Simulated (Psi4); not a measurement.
# C$_{2}$F$_{2}$: single-point calculation

- system: C$_{2}$F$_{2}$
- method: PBE0/6-31G*, RKS (Psi4 1.11)

The geometry comes from this level: PBE0-D4/def2-TZVP.

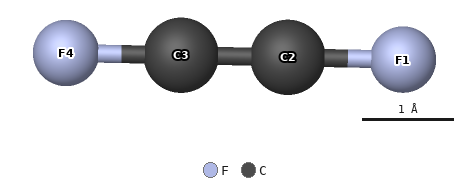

*The structure (ball-and-stick view, seen at an oblique angle; atoms are numbered from 1 in the order of the input).*

The input (job.py)
```python
import psi4

psi4.set_memory('1600 MB')
psi4.set_num_threads(1)
psi4.set_output_file('output.dat', False)

m = psi4.geometry("""
0 1
F     -0.136400     0.128000     1.852800
C     -0.033700     0.030200     0.583200
C      0.061400    -0.060400    -0.593400
F      0.164100    -0.158200    -1.863000
symmetry c1
""")

psi4.set_options({
    'basis': '6-31G*',
    'scf_type': 'df',
    'guess': 'gwh',
})

energy_value = psi4.energy('pbe0')
print(f'pbe0 energy: {energy_value:.10f} Eh')
```

Launch command:
```bash
python job.py
```

Output
```
Psi4 1.11 release

   => Loading Basis Set <=

    Name: 6-31G*
    Role: ORBITAL
    Keyword: BASIS

         ---------------------------------------------------------
                                   SCF
                              RKS Reference
                        1 Threads,   1525 MiB Core
         ---------------------------------------------------------

  ==> Geometry <==

    Molecular point group: c1
    Full point group: S2

    Geometry (in Angstrom), charge = 0, multiplicity = 1:

       Center              X                  Y                   Z               Mass
    ------------   -----------------  -----------------  -----------------  -----------------
         F            0.000040077165     0.000013538551     1.869450475597    18.998403162730
         C            0.000040077165     0.000013538551     0.591954373842    12.000000000000
         C           -0.000040077165    -0.000013538551    -0.591954373842    12.000000000000
         F           -0.000040077165    -0.000013538551    -1.869450475597    18.998403162730

  Running in c1 symmetry.

  Rotational constants: A = 893794094.21657  B =      0.11939  C =      0.11939 [cm^-1]
  Rotational constants: A = 26795272845106.96484  B =   3579.10070  C =   3579.10070 [MHz]
  Nuclear repulsion =   95.510996951943397

  Charge       = 0
  Multiplicity = 1
  Electrons    = 30
  Nalpha       = 15
  Nbeta        = 15

  ==> Algorithm <==

  SCF Algorithm Type is DF.
  DIIS enabled.
  MOM disabled.
  Fractional occupation disabled.
  Guess Type is GWH.
  Energy threshold   = 1.00e-06
  Density threshold  = 1.00e-06
  Integral threshold = 1.00e-12

  ==> Primary Basis <==

  Basis Set: 6-31G*
    Blend: 6-31G*
    Number of shells: 24
    Number of basis functions: 60
    Number of Cartesian functions: 60
    Spherical Harmonics?: false
    Max angular momentum: 2

  ==> DFT Potential <==

   => LibXC <=

    Version 7.1.2

   => Composite Functional: PBE0 <=

    PBE0 Hyb-GGA Exchange-Correlation Functional

    Deriv               =              1
    GGA                 =           TRUE
    Meta                =          FALSE

    Exchange Hybrid     =           TRUE
    MP2 Hybrid          =          FALSE

   => Exchange Functionals <=

    0.7500   Perdew, Burke & Ernzerhof

   => Exact (HF) Exchange <=

    0.2500               HF

   => Correlation Functionals <=

    1.0000   Perdew, Burke & Ernzerhof

   => LibXC Density Thresholds  <==

    XC_HYB_GGA_XC_PBEH:  1.00E-15

   => Molecular Quadrature <=

    Radial Scheme          =       TREUTLER
    Pruning Scheme         =           NONE
    Nuclear Scheme         =       TREUTLER

    Blocking Scheme        =         OCTREE
    BS radius alpha        =              1
    Pruning alpha          =              1
    Radial Points          =             75
    Spherical Points       =            302
    Total Points           =          85384
    Total Blocks           =            692
    Max Points             =            254
    Max Functions          =             58
    Weights Tolerance      =       1.00E-15

   => Loading Basis Set <=

    Name: (6-31G* AUX)
    Role: JKFIT
    Keyword: DF_BASIS_SCF

  ==> Integral Setup <==

  DFHelper Memory: AOs need 0.010 GiB; user supplied 0.991 GiB.
  SCF_SUBTYPE=INCORE selected. In-core MEM_DF algorithm will be used.
  Using in-core AOs.

  ==> MemDFJK: Density-Fitted J/K Matrices <==

    J tasked:                   Yes
    K tasked:                   Yes
    wK tasked:                   No
    Memory [MiB]:              1014
    Algorithm:                 Core
    Schwarz Cutoff:           1E-12
    Mask sparsity (%):       2.1667
    Fitting Condition:        1E-10

   => Auxiliary Basis Set <=

  Basis Set: (6-31G* AUX)
    Blend: CC-PVDZ-JKFIT
    Number of shells: 96
    Number of basis functions: 324
    Number of Cartesian functions: 324
    Spherical Harmonics?: false
    Max angular momentum: 3

  Cached 100.0% of DFT collocation blocks in 0.127 [GiB].

  Minimum eigenvalue in the overlap matrix is 6.6955828452E-04.
  Reciprocal condition number of the overlap matrix is 1.1277985414E-04.
    Using symmetric orthogonalization.

  ==> Pre-Iterations <==

  SCF Guess: Generalized Wolfsberg-Helmholtz applied to core Hamiltonian.

   -------------------------------------------------------
    Irrep   Nso     Nmo     Nalpha   Nbeta   Ndocc  Nsocc
   -------------------------------------------------------
     A         60      60      15      15      15       0
   -------------------------------------------------------
    Total      60      60      15      15      15       0
   -------------------------------------------------------

  ==> Iterations <==

                           Total Energy        Delta E     RMS |[F,P]|

   @DF-RKS iter   1:  -261.12856787661730   -2.61129e+02   4.93151e-02 ADIIS/DIIS
   @DF-RKS iter   2:  -275.42513932586900   -1.42966e+01   4.76131e-03 ADIIS/DIIS
   @DF-RKS iter   3:  -275.43980962948967   -1.46703e-02   4.05988e-03 ADIIS/DIIS
   @DF-RKS iter   4:  -275.45797602891474   -1.81664e-02   1.48007e-03 ADIIS/DIIS
   @DF-RKS iter   5:  -275.46039120089165   -2.41517e-03   1.00227e-04 ADIIS/DIIS
   @DF-RKS iter   6:  -275.46040485302706   -1.36521e-05   2.51436e-05 DIIS
   @DF-RKS iter   7:  -275.46040596587954   -1.11285e-06   1.58029e-06 DIIS
   @DF-RKS iter   8:  -275.46040597039871   -4.51917e-09   2.72430e-07 DIIS
  Energy and wave function converged.

  ==> Post-Iterations <==

   Electrons on quadrature grid:
      Ntotal   =   30.0000005104 ; deviation = 5.104e-07

    Orbital Energies [Eh]
    ---------------------

    Doubly Occupied:

       1A    -24.861060     2A    -24.861059     3A    -10.331182
       4A    -10.328293     5A     -1.323890     6A     -1.322707
       7A     -0.803457     8A     -0.655877     9A     -0.622427
      10A     -0.538063    11A     -0.538063    12A     -0.516162
      13A     -0.516162    14A     -0.288068    15A     -0.288068

    Virtual:

      16A      0.063768    17A      0.107371    18A      0.107371
      19A      0.156658    20A      0.409152    21A      0.515890
      22A      0.515890    23A      0.518279    24A      0.665906
      25A      0.665906    26A      0.691407    27A      0.866399
      28A      1.176374    29A      1.192540    30A      1.192540
      31A      1.223650    32A      1.363181    33A      1.363181
      34A      1.368814    35A      1.390219    36A      1.390219
      37A      1.435485    38A      1.435486    39A      1.662565
      40A      1.662566    41A      1.799259    42A      1.799259
      43A      1.866060    44A      1.866062    45A      1.970660
      46A      2.062504    47A      2.062505    48A      2.191169
      49A      2.379752    50A      2.379752    51A      2.507454
      52A      2.876987    53A      3.103799    54A      3.195233
      55A      3.195233    56A      3.549409    57A      4.420052
      58A      4.702336    59A      5.605111    60A      6.073024

    Final Occupation by Irrep:
              A
    DOCC [    15 ]
    NA   [    15 ]
    NB   [    15 ]

  @DF-RKS Final Energy:  -275.46040597039871

   => Energetics <=

    Nuclear Repulsion Energy =             95.5109969519433974
    One-Electron Energy =                -569.3565599176502019
    Two-Electron Energy =                 222.2179169339513578
    DFT Exchange-Correlation Energy =     -23.8327599386432745
    Empirical Dispersion Energy =           0.0000000000000000
    VV10 Nonlocal Energy =                  0.0000000000000000
    Total Energy =                       -275.4604059703987105

Computation Completed

Properties will be evaluated at   0.000000,   0.000000,   0.000000 [a0]

Properties computed using the SCF density matrix

 Multipole Moments:

 ------------------------------------------------------------------------------------
     Multipole            Electronic (a.u.)      Nuclear  (a.u.)        Total (a.u.)
 ------------------------------------------------------------------------------------

 L = 1.  Multiply by 2.5417464519 to convert [e a0] to [Debye]
 Dipole X            :          0.0000000            0.0000000            0.0000000
 Dipole Y            :         -0.0000000           -0.0000000           -0.0000000
 Dipole Z            :          0.0000000            0.0000000            0.0000000
 Magnitude           :                                                    0.0000000

 ------------------------------------------------------------------------------------

	total time  =          1 seconds =       0.02 minutes
```

Standard output
```
pbe0 energy: -275.4604059704 Eh
```

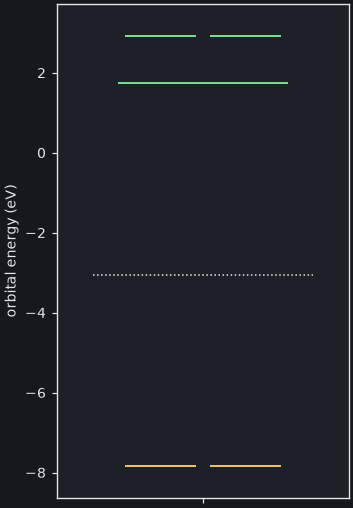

*Orbital energies near the frontier; the dotted line parts filled from empty levels, and levels within 0.02 eV of each other stand side by side.*

Highest filled −7.84 eV, lowest empty 1.74 eV, 9.58 eV apart.

Results in brief

| quantity | value |
| --- | --- |
| outcome | converged |
| total energy | −275.460406 hartree |
| basis functions | 60 |
| HOMO | −7.84 eV |
| LUMO | 1.74 eV |
| dipole moment | 0.00 D |
| hardware | 1 thread of Intel Xeon (Granite Rapids), 64 GiB of memory available, shared host |
| wall time | 2.4 s |
| peak memory | 0.33 GiB |
